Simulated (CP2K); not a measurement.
# C3H6ClSi+ (SMILES C[SiH+]/C=C/Cl) at AM1

What is the energy change on altering one bond length of C3H6ClSi+ at AM1? 

The calculation is run with CP2K 2026.2.

6 further runs of the same task are left out: 3 that didn't finish, 3 set aside as unsound or not needed.

## 1. The molecule

The species is C3H6ClSi+ (11 atoms), meant as a singlet with charge +1. SMILES: `C[SiH+]/C=C/Cl`. The shape is that of a GFN2-xTB optimisation. This is one conformer, not always the lowest.

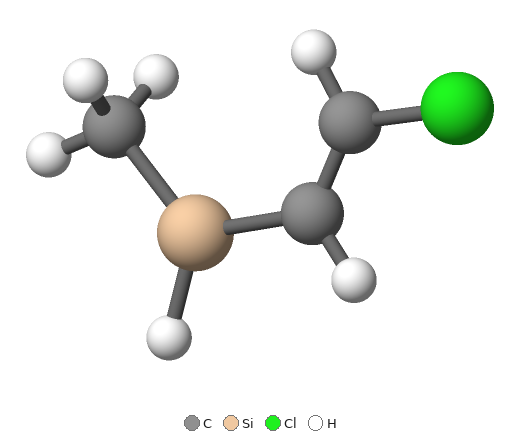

The structure, seen from a chosen angle (carbon grey, silicon light orange, chlorine green, hydrogen white).

## 2. Energy and forces at AM1

run.inp

```
&GLOBAL
  PROJECT run
  RUN_TYPE ENERGY_FORCE
  PRINT_LEVEL MEDIUM
&END GLOBAL
&FORCE_EVAL
  METHOD Quickstep
  &DFT
    CHARGE 1
    &QS
      METHOD AM1
      EPS_DEFAULT 1.0E-10
      &SE
        &COULOMB
          CUTOFF [angstrom] 50
          RC_RANGE [angstrom] 0
        &END COULOMB
        &EXCHANGE
          CUTOFF [angstrom] 50
          RC_RANGE [angstrom] 0
        &END EXCHANGE
      &END SE
    &END QS
    &POISSON
      PERIODIC NONE
      POISSON_SOLVER ANALYTIC
    &END POISSON
    &SCF
      SCF_GUESS ATOMIC
      EPS_SCF 1.0E-07
      MAX_SCF 100
      ADDED_MOS 4
      &DIAGONALIZATION
        ALGORITHM STANDARD
      &END DIAGONALIZATION
      &MIXING
        METHOD DIRECT_P_MIXING
        ALPHA 0.4
      &END MIXING
    &END SCF
    &PRINT
      &MOMENTS
        PERIODIC F
        REFERENCE COM
        MAX_MOMENT 1
      &END MOMENTS
      &MO ON
        ENERGIES T
        OCCUPATION_NUMBERS T
        NDIGITS 6
        &EACH
          QS_SCF 0
        &END EACH
        ADD_LAST NUMERIC
      &END MO
      &HIRSHFELD OFF
      &END HIRSHFELD
    &END PRINT
  &END DFT
  &SUBSYS
    &CELL
      ABC 20.5 18.1 21.2
      PERIODIC NONE
    &END CELL
    &COORD
      UNIT bohr
      C     -3.1264574    -0.7368987     1.5866330
      Si     0.2045251     0.3814034     2.0405452
      C      2.5072319     0.7023167    -0.5594345
      C      2.0210621     0.1669384    -3.0043433
      Cl     4.1803576     0.4876627    -5.3229994
      H     -4.1715326     0.4972814     0.3066837
      H     -3.1843208    -2.6369994     0.7865985
      H     -4.1655989    -0.7905669     3.3703265
      H      1.1449851     1.0665614     4.5296924
      H      4.3930274     1.3709207    -0.0945619
      H      0.1967394    -0.5086198    -3.6391590
    &END COORD
    &TOPOLOGY
      &CENTER_COORDINATES
      &END CENTER_COORDINATES
    &END TOPOLOGY
  &END SUBSYS
  &PRINT
    &FORCES ON
    &END FORCES
  &END PRINT
&END FORCE_EVAL
```

The run is started by

```sh
$ OMP_NUM_THREADS=1 cp2k.psmp -i run.inp > run.out 2>&1
```

The program printed:

```text
CP2K| version string:                                       CP2K version 2026.2
 CP2K| Input file name                                                   run.inp

 GLOBAL| Basis set file name                                           BASIS_SET
 GLOBAL| Potential file name                                           POTENTIAL
 GLOBAL| Coordinate file name                                      __STD_INPUT__
 GLOBAL| Method name                                                        CP2K
 GLOBAL| Project name                                                        run
 GLOBAL| Run type                                                   ENERGY_FORCE
 GLOBAL| FFT library                                                       FFTW3
 GLOBAL| Diagonalization library                                       ScaLAPACK
 GLOBAL| Global print level                                               MEDIUM
 GLOBAL| Total number of message passing processes                             1
 GLOBAL| Number of threads for this process                                    1
 GLOBAL| CPU model name                                                  UNKNOWN

 CELL| Volume [angstrom^3]:                                          7866.260000
 CELL| Vector a [angstrom]:      20.500     0.000     0.000   |a| =    20.500000
 CELL| Vector b [angstrom]:       0.000    18.100     0.000   |b| =    18.100000
 CELL| Vector c [angstrom]:       0.000     0.000    21.200   |c| =    21.200000
 CELL| Angle (b,c), alpha [degree]:                                    90.000000
 CELL| Angle (a,c), beta  [degree]:                                    90.000000
 CELL| Angle (a,b), gamma [degree]:                                    90.000000
 CELL| Numerically orthorhombic:                                             YES
 CELL| Periodicity                                                          NONE

 GENERATE|  Preliminary Number of Bonds generated:                             0
 GENERATE|  Achieved consistency in connectivity generation.

                                   2008 - 2015

 SEMIEMPIRICAL|                             Coulomb Integral cutoff/taper values
 SEMIEMPIRICAL| Cutoff [a.u.]                                             94.486
 SEMIEMPIRICAL| Taper  [a.u.]                                             94.486
 SEMIEMPIRICAL| Range  [a.u.]                                              0.000

 SEMIEMPIRICAL|                            Exchange Integral cutoff/taper values
 SEMIEMPIRICAL| Cutoff [a.u.]                                             94.486
 SEMIEMPIRICAL| Taper  [a.u.]                                             94.486
 SEMIEMPIRICAL| Range  [a.u.]                                              0.000

 ATOMIC KIND INFORMATION

  1. Atomic kind: C                                     Number of atoms:       3

     Orbital Basis Set                                             Carbon_STO-6G

       Number of orbital shell sets:                                           2
       Number of orbital shells:                                               2
       Number of primitive Cartesian functions:                               12
       Number of Cartesian basis functions:                                    4
       Number of spherical basis functions:                                    4
       Norm type:                                                              2

     AE Potential information for                                         Carbon
       Gaussian exponent of the core charge distribution:               3.373250
       Electronic configuration (s p d ...):                       2   2   0   0

  2. Atomic kind: Si                                    Number of atoms:       1

     Orbital Basis Set                                            Silicon_STO-6G

       Number of orbital shell sets:                                           2
       Number of orbital shells:                                               2
       Number of primitive Cartesian functions:                               12
       Number of Cartesian basis functions:                                    4
       Number of spherical basis functions:                                    4
       Norm type:                                                              2

     AE Potential information for                                        Silicon
       Gaussian exponent of the core charge distribution:               1.623245
       Electronic configuration (s p d ...):                       2   2   0   0

  3. Atomic kind: Cl                                    Number of atoms:       1

     Orbital Basis Set                                           Chlorine_STO-6G

       Number of orbital shell sets:                                           2
       Number of orbital shells:                                               2
       Number of primitive Cartesian functions:                               12
       Number of Cartesian basis functions:                                    4
       Number of spherical basis functions:                                    4
       Norm type:                                                              2

     AE Potential information for                                       Chlorine
       Gaussian exponent of the core charge distribution:               2.040608
       Electronic configuration (s p d ...):                       2   5   0   0

  4. Atomic kind: H                                     Number of atoms:       6

     Orbital Basis Set                                           Hydrogen_STO-6G

       Number of orbital shell sets:                                           1
       Number of orbital shells:                                               1
       Number of primitive Cartesian functions:                                6
       Number of Cartesian basis functions:                                    1
       Number of spherical basis functions:                                    1
       Norm type:                                                              2

     AE Potential information for                                       Hydrogen
       Gaussian exponent of the core charge distribution:              12.500000
       Electronic configuration (s p d ...):                       1   0   0   0

 MOLECULE KIND INFORMATION

 All atoms are their own molecule, skipping detailed information

 TOTAL NUMBERS AND MAXIMUM NUMBERS

  Total number of            - Atomic kinds:                                   4
                             - Atoms:                                         11
                             - Shell sets:                                    16
                             - Shells:                                        16
                             - Primitive Cartesian functions:                 96
                             - Cartesian basis functions:                     26
                             - Spherical basis functions:                     26

  Maximum angular momentum of the orbital basis functions:                     1

 MODULE QUICKSTEP: ATOMIC COORDINATES IN ANGSTROM

   Atom Kind Element         X             Y             Z       Z(eff)     Mass
      1    1 C     6      8.536945      8.995040     11.649510   4.0000  12.0107
      2    2 Si   14     10.299625      9.586820     11.889710   4.0000  28.0855
      3    1 C     6     11.518165      9.756640     10.513860   4.0000  12.0107
      4    1 C     6     11.260895      9.473330      9.220070   4.0000  12.0107
      5    3 Cl   17     12.403545      9.643050      7.993090   7.0000  35.4530
      6    4 H     1      7.983915      9.648140     10.972190   1.0000   1.0079
      7    4 H     1      8.506325      7.989550     11.226150   1.0000   1.0079
      8    4 H     1      7.987055      8.966640     12.593400   1.0000   1.0079
      9    4 H     1     10.797295      9.949390     13.206910   1.0000   1.0079
     10    4 H     1     12.516085     10.110450     10.759860   1.0000   1.0079
     11    4 H     1     10.295505      9.115840      8.884140   1.0000   1.0079

 SCF PARAMETERS         Density guess:                                    ATOMIC
                        --------------------------------------------------------
                        max_scf:                                             100
                        max_scf_history:                                       0
                        max_diis:                                              4
                        --------------------------------------------------------
                        eps_scf:                                        1.00E-07
                        eps_scf_history:                                0.00E+00
                        eps_diis:                                       1.00E-01
                        eps_eigval:                                     1.00E-05
                        --------------------------------------------------------
                        level_shift [a.u.]:                             0.000000
                        added MOs                                         4    0
                        --------------------------------------------------------
                        Mixing method:                           DIRECT_P_MIXING
                        --------------------------------------------------------
                        No outer SCF

 PW_GRID| Information for grid number                                          1
 PW_GRID| Cutoff [a.u.]                                                      1.0
 PW_GRID| spherical cutoff:                                                   NO
 PW_GRID|   Bounds   1             -9       8                Points:          18
 PW_GRID|   Bounds   2             -7       7                Points:          15
 PW_GRID|   Bounds   3            -10       9                Points:          20
 PW_GRID| Volume element (a.u.^3)   9.830         Volume (a.u.^3)     53084.1544
 PW_GRID| Grid span                                                    FULLSPACE

 POISSON| Solver                                                        ANALYTIC
 POISSON| Periodicity                                                       NONE

 Extrapolation method: initial_guess

 Number of electrons:                                                         28
 Number of occupied orbitals:                                                 14
 Number of molecular orbitals:                                                18

 Number of orbital functions:                                                 26
 Number of independent orbital functions:                                     26

 SCF WAVEFUNCTION OPTIMIZATION

  Step     Update method      Time    Convergence         Total energy    Change
  ------------------------------------------------------------------------------
     1 P_Mix/Diag. 0.40E+00    0.0     0.78789480       -26.8252598337 -2.68E+01
     2 P_Mix/Diag. 0.40E+00    0.0     0.46357935       -29.0390377459 -2.21E+00
     3 P_Mix/Diag. 0.40E+00    0.0     0.28073286       -30.6910425674 -1.65E+00
     4 P_Mix/Diag. 0.40E+00    0.0     0.17015515       -31.8043168860 -1.11E+00
     5 P_Mix/Diag. 0.40E+00    0.0     0.10806474       -32.5184541376 -7.14E-01
     6 P_Mix/Diag. 0.40E+00    0.0     0.07383103       -32.9646218993 -4.46E-01
     7 DIIS/Diag.  0.61E-02    0.0     0.08867075       -33.2392415822 -2.75E-01
     8 DIIS/Diag.  0.72E-03    0.0     0.00229247       -33.6637206274 -4.24E-01
     9 DIIS/Diag.  0.55E-03    0.0     0.01534374       -33.6637244840 -3.86E-06
    10 DIIS/Diag.  0.44E-02    0.0     0.01484284       -33.6634455130  2.79E-04
    11 DIIS/Diag.  0.25E-03    0.0     0.00073483       -33.6637279895 -2.82E-04
    12 DIIS/Diag.  0.20E-04    0.0     0.00009425       -33.6637287002 -7.11E-07
    13 DIIS/Diag.  0.73E-05    0.0     0.00003816       -33.6637287119 -1.17E-08
    14 DIIS/Diag.  0.23E-05    0.0     0.00001213       -33.6637287130 -1.15E-09
    15 DIIS/Diag.  0.11E-05    0.0     0.00000473       -33.6637287131 -1.12E-10
    16 DIIS/Diag.  0.26E-06    0.0     0.00000078       -33.6637287131 -1.64E-11
    17 DIIS/Diag.  0.85E-07    0.0     0.00000013       -33.6637287131 -5.83E-13
    18 DIIS/Diag.  0.55E-07    0.0     0.00000011       -33.6637287131 -4.97E-14
    19 DIIS/Diag.  0.52E-07    0.0     0.00000008       -33.6637287131 -3.55E-14

  *** SCF run converged in    19 steps ***

  Core-core repulsion energy [eV]:                           1810.85551232004286
  Core Hamiltonian energy [eV]:                             -1416.82849463885464
  Two-electron integral energy [eV]:                        -2620.12732347487599
  Electronic energy [eV]:                                   -2726.89215637629241

  Total energy [eV]:                                         -916.03664405624977

  Atomic reference energy [eV]:                               923.77108900785697
  Heat of formation [kcal/mol]:                               178.36055189120074

 MO| EIGENVALUES AND OCCUPATION NUMBERS
 MO|
 MO|  Index      Eigenvalue [a.u.]        Eigenvalue [eV]             Occupation
 MO|      1              -1.565210             -42.591524               2.000000
 MO|      2              -1.387822             -37.764554               2.000000
 MO|      3              -1.252799             -34.090394               2.000000
 MO|      4              -1.002910             -27.290558               2.000000
 MO|      5              -0.800976             -21.795677               2.000000
 MO|      6              -0.761837             -20.730635               2.000000
 MO|      7              -0.715551             -19.471133               2.000000
 MO|      8              -0.690568             -18.791309               2.000000
 MO|      9              -0.682211             -18.563900               2.000000
 MO|     10              -0.662166             -18.018447               2.000000
 MO|     11              -0.637441             -17.345658               2.000000
 MO|     12              -0.618858             -16.839976               2.000000
 MO|     13              -0.588523             -16.014518               2.000000
 MO|     14              -0.551868             -15.017084               2.000000
 MO|     15              -0.265421              -7.222459               0.000000
 MO|     16              -0.161491              -4.394395               0.000000
 MO|     17              -0.153378              -4.173635               0.000000
 MO|     18              -0.142936              -3.889480               0.000000
 MO| Sum:                                                              28.000000
 MO| E(Fermi):           -0.551868 a.u.        -15.017084 eV
 MO| Band gap:            0.286447 a.u.          7.794624 eV

 POPULATION ANALYSIS

  # Atom   Element   Kind        Atomic population                    Net charge
       1      C         1                 4.586236                     -0.586236
       3      C         1                 4.613194                     -0.613194
       4      C         1                 3.955867                      0.044133
       2      Si        2                 2.606788                      1.393212
       5      Cl        3                 6.888217                      0.111783
       6      H         4                 0.852631                      0.147369
       7      H         4                 0.852782                      0.147218
       8      H         4                 0.852396                      0.147604
       9      H         4                 1.137221                     -0.137221
      10      H         4                 0.815337                      0.184663
      11      H         4                 0.839334                      0.160666
 # Total charge                          28.000000                      1.000000

 SE_DIPOLE| Dipole type                                             non-periodic
 SE_DIPOLE| Moment [a.u.]           1.45035806       0.12419479      -2.14112838
 SE_DIPOLE| Moment [Debye]          3.68644214       0.31567163      -5.44220499
 SE_DIPOLE| Derivative [a.u.]       0.00000000       0.00000000       0.00000000

 ENERGY| Total FORCE_EVAL ( QS ) energy [hartree]            -33.663728713140742

 FORCES| Atomic forces [hartree/bohr]
 FORCES|   Atom     x               y               z               |f|
 FORCES|      1  5.13936164E-02  1.76035392E-02  9.59621528E-03   5.51658930E-02
 FORCES|      2  8.88157840E-03 -3.97924726E-03 -4.39925610E-02   4.50562123E-02
 FORCES|      3 -4.62375121E-02 -9.12959806E-03  3.49931756E-02   5.87007618E-02
 FORCES|      4  1.74837773E-02  5.44147746E-03 -6.39377051E-04   1.83221436E-02
 FORCES|      5 -1.01383907E-02 -1.71465261E-03  9.58275415E-03   1.40554678E-02
 FORCES|      6 -9.02852682E-03  1.19378451E-02 -1.28236810E-02   1.97097244E-02
 FORCES|      7  3.37890040E-04 -1.78694592E-02 -8.23346749E-03   1.96779503E-02
 FORCES|      8 -7.95922653E-03 -9.89746222E-05  1.57861256E-02   1.76793904E-02
 FORCES|      9 -2.90700629E-03 -1.58326286E-03 -4.19875731E-03   5.34667839E-03
 FORCES|     10  1.06380384E-02  4.54671154E-03  7.67196813E-03   1.38816261E-02
 FORCES|     11 -1.24642381E-02 -5.15437870E-03 -7.74239501E-03   1.55521552E-02
 FORCES| Sum    -8.81239526E-16 -5.55111512E-17 -3.26128013E-16
 FORCES| Total atomic force                                       9.41288516E-16

 MEMORY| Estimated peak process memory [MiB]                                 137

 -------------------------------------------------------------------------------
 ----                             MULTIGRID INFO                            ----
 -------------------------------------------------------------------------------
 total grid count     :          1806              cutoff [a.u.]            1.00

 -------------------------------------------------------------------------------
 -                                                                             -
 -                                T I M I N G                                  -
 -                                                                             -
 -------------------------------------------------------------------------------
 SUBROUTINE                       CALLS  ASD         SELF TIME        TOTAL TIME
                                MAXIMUM       AVERAGE  MAXIMUM  AVERAGE  MAXIMUM
 CP2K                                 1  1.0    0.003    0.003    0.041    0.041
 qs_forces                            1  2.0    0.000    0.000    0.033    0.033
 qs_energies                          1  3.0    0.000    0.000    0.031    0.031
 scf_env_do_scf                       1  4.0    0.000    0.000    0.030    0.030
 scf_env_do_scf_inner_loop           19  5.0    0.001    0.001    0.030    0.030
 qs_scf_new_mos                      19  6.0    0.000    0.000    0.021    0.021
 calculate_dm_sparse                 19  7.0    0.000    0.000    0.012    0.012
 cp_dbcsr_plus_fm_fm_t               19  8.0    0.000    0.000    0.012    0.012
 dbcsr_multiply_generic              19  9.0    0.001    0.001    0.009    0.009
 rebuild_ks_matrix                   20  6.8    0.000    0.000    0.007    0.007
 build_se_fock_matrix                20  7.8    0.000    0.000    0.007    0.007
 qs_ks_update_qs_env                 19  6.0    0.000    0.000    0.007    0.007
 build_fock_matrix_coulomb           20  8.8    0.002    0.002    0.005    0.005
 make_m2s                            38 10.0    0.000    0.000    0.004    0.004
 qs_init_subsys                       1  2.0    0.001    0.001    0.004    0.004
 -------------------------------------------------------------------------------

 -------------------------------------------------------------------------------
```

It took 0.3 s on 1 thread of Arm Neoverse V1, shared host.

[end of part 1 of 2]
